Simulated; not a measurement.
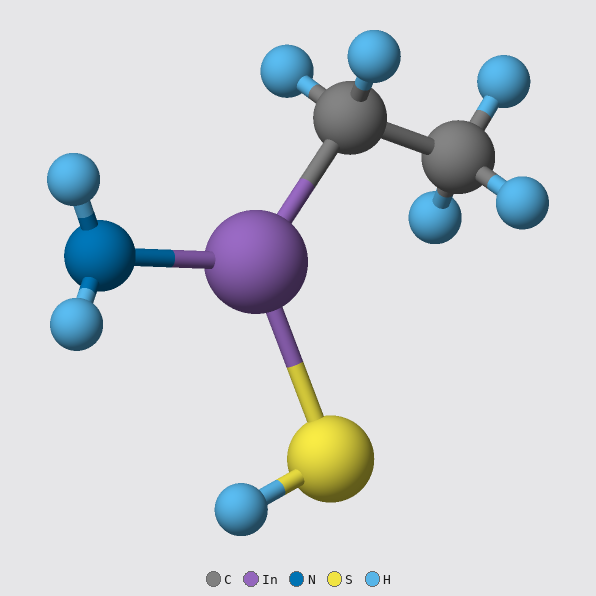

Source: calculation with the program.

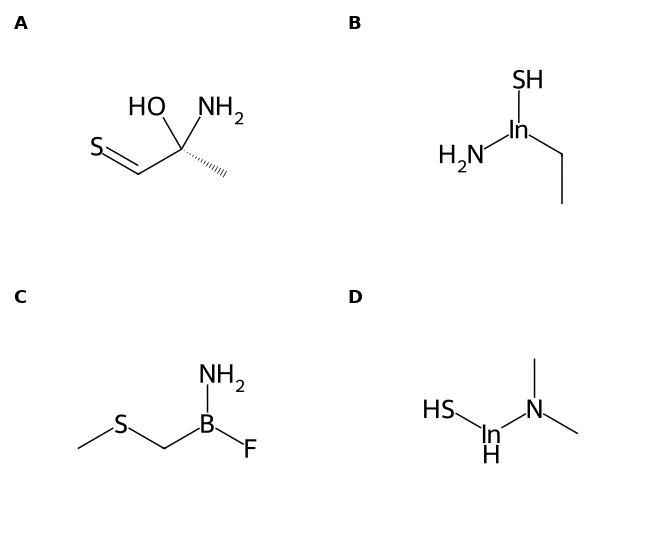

### Which structural formula matches the 3D model?

B, `C[CH2][In]([NH2])[SH]`.

Cost: 4 timed runs behind this (inputs of 13 atoms) took 20 to 70 s of wall time each, on one NVIDIA H100 GPU, with 2 threads of AMD EPYC 7R13. The hosts and some GPUs were shared, so the times are rough. The program was a development build.
